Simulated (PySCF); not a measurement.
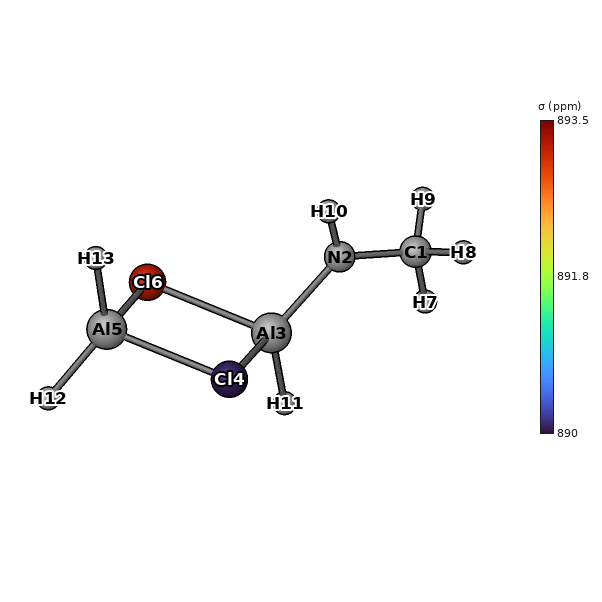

Atoms are coloured by their isotropic NMR shieldings (Cl only, the others grey). The geometry was computed by an optimisation with PBE0-D3(BJ)/def2-SVP. No frequency run is at hand to confirm it as a minimum. Properties computed with GIAO PBE0/pcSseg-1 NMR shielding, non-relativistic, IEF-PCM dichloromethane (PySCF 2.14.0).

Give the isotropic NMR shieldings of the Cl atoms atom by atom.

| atom | σ (ppm) |
| --- | --- |
| Cl4 | 890.1 |
| Cl6 | 893.2 |

Time and hardware: the PBE0/pcSseg-1 NMR shielding run behind this (13 atoms in its input) took 18 s of wall time on one thread (processor not recorded).
